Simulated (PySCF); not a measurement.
## Co²⁺: atomic calculation

System: Co²⁺, configuration 1s2 2s2 2p6 3s2 3p6 3d6 4p1, multiplicity 6.
Method: unrestricted PBE, aug-cc-pwCVTZ, non-relativistic, point nucleus (PySCF).

**Input file**
```python
from pyscf import gto, scf, dft, mp, cc
import basis_set_exchange as bse
mol = gto.M(atom="Co 0 0 0", charge=2, spin=5, symmetry="D2h",
            basis=gto.basis.parse(bse.get_basis("aug-cc-pwCVTZ", elements=["Co"], fmt="nwchem", header=False)))
mf = dft.UKS(mol, xc="PBE")
mf.irrep_nelec = {'Ag': (5, 3), 'B1g': (1, 1), 'B2g': (1, 0), 'B3g': (1, 0), 'B1u': (3, 2), 'B2u': (2, 2), 'B3u': (2, 2)}
mf.kernel()
```

The script is an equivalent of what the driver set up; the driver started from orbitals of its own, so the log can be shorter than this script's would be, and it computed the properties (radii, ⟨L²⟩, response) afterwards. It held the occupations shell by shell, which the script's counts by irreducible representation don't always enforce.

Hardware: 1 thread of Arm Neoverse V2, 23 GiB of memory available, shared host.

The run was one of a batch that the task file lists, launched with:
```bash
OMP_NUM_THREADS=1 python <driver script> TASK.json OUT
```

**The program's output (extracts)**
```
damping factor = 0
level_shift factor = 0
DIIS = <class 'pyscf.scf.diis.CDIIS'>
diis_start_cycle = 1
diis_space = 10
diis_damp = 0
SCF conv_tol = 1e-09
SCF conv_tol_grad = None
number electrons alpha = 15  beta = 10
XC functionals = PBE
    J. P. Perdew, K. Burke, and M. Ernzerhof.,  Phys. Rev. Lett. 77, 3865 (1996)
    J. P. Perdew, K. Burke, and M. Ernzerhof.,  Phys. Rev. Lett. 78, 1396 (1997)
    J. P. Perdew, K. Burke, and M. Ernzerhof.,  Phys. Rev. Lett. 77, 3865 (1996)
    J. P. Perdew, K. Burke, and M. Ernzerhof.,  Phys. Rev. Lett. 78, 1396 (1997)
cycle= 1 E= -1381.11199879695  delta_E= -0.0197  |g|= 0.0548  |ddm|= 0.952
cycle= 2 E= -1381.11187734437  delta_E= 0.000121  |g|= 0.0718  |ddm|= 0.503
cycle= 3 E= -1381.11256423664  delta_E= -0.000687  |g|= 0.00332  |ddm|= 0.073
cycle= 4 E= -1381.1125660584  delta_E= -1.82e-06  |g|= 0.000409  |ddm|= 0.00988
cycle= 5 E= -1381.11256608319  delta_E= -2.48e-08  |g|= 2.83e-05  |ddm|= 0.00428
cycle= 6 E= -1381.11256608334  delta_E= -1.51e-10  |g|= 9.42e-07  |ddm|= 0.000347
converged SCF energy = -1381.11256608334  <S^2> = 8.7507671  2S+1 = 6.0002557
```

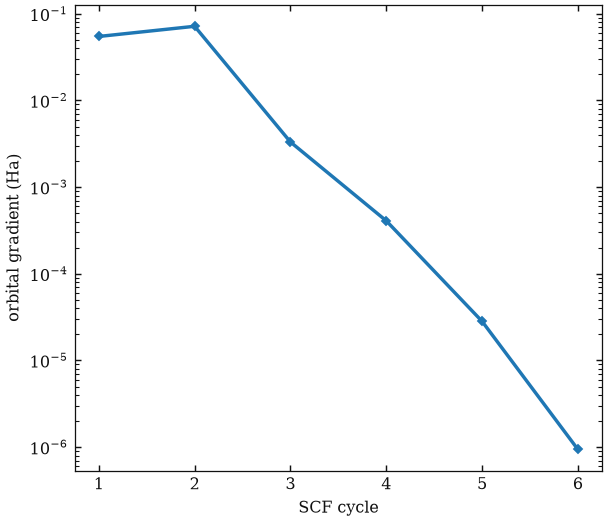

**Figure 1.** Convergence: orbital gradient against the SCF cycle. The residual falls almost steadily, with no more than small rises or pauses. It goes from 0.055 to 9.4×10⁻⁷ in 6 steps.

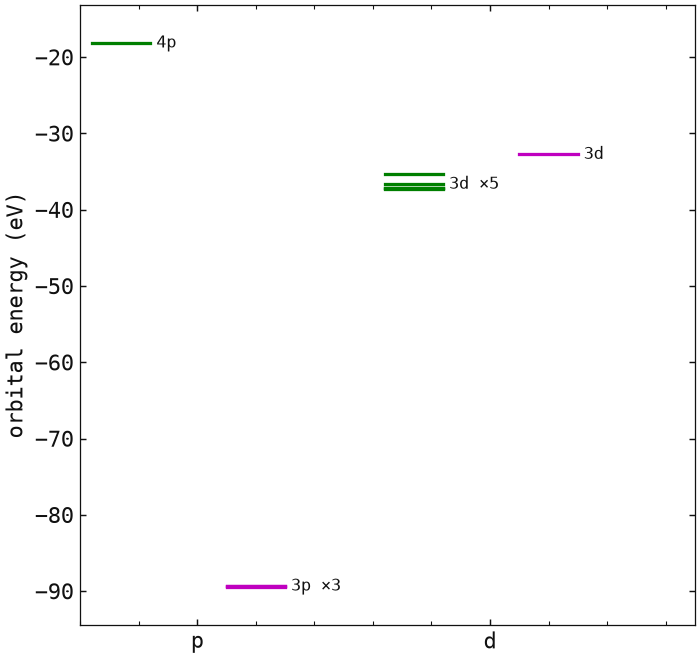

**Figure 2.** Orbital energies of the mean field, from the top down to −89.5 eV, by angular momentum, α spin at the left of each column and β at the right; ×n counts the orbitals under one label. Empty levels that the record names by l alone aren't drawn. The highest filled orbital is 4p α at −18.2 eV, the lowest empty one d β at −32.0 eV.

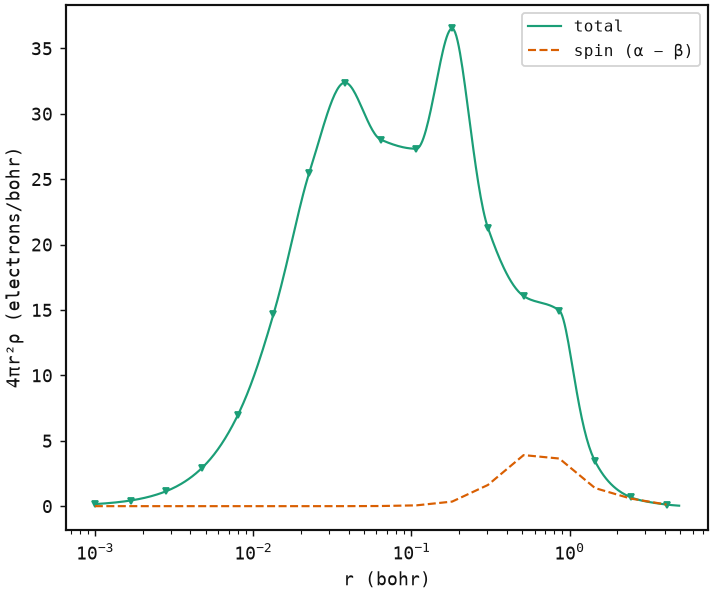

**Figure 3.** Spherically averaged radial density 4πr²ρ of the mean field and its spin part; markers are the stored points, which are sparse, and the line is a monotone interpolation between them. The largest stored value is 36.5 electrons/bohr at r = 0.18 bohr. Root-mean-square radii of the shells: 2p 0.251, 2s 0.281, 3s 0.835, 3p 0.879, 3d 1.06, 4p 2.87 bohr.

**Summary**

- outcome: converged
- total energy: −1381.1126 hartree
- kinetic energy: 1379.8590 hartree
- ⟨S²⟩: 8.751
- ⟨L²⟩: 8.01
- SCF iterations: 6
- wall time: 39 s

**Remarks**

The driver held the occupations shell by shell, and empty s levels lie below the filled 4p. This is not the ground configuration of the species. ⟨L²⟩ departs from that of the intended term, so the determinant mixes terms. Caveats: unstable response matrix: no polarizability.
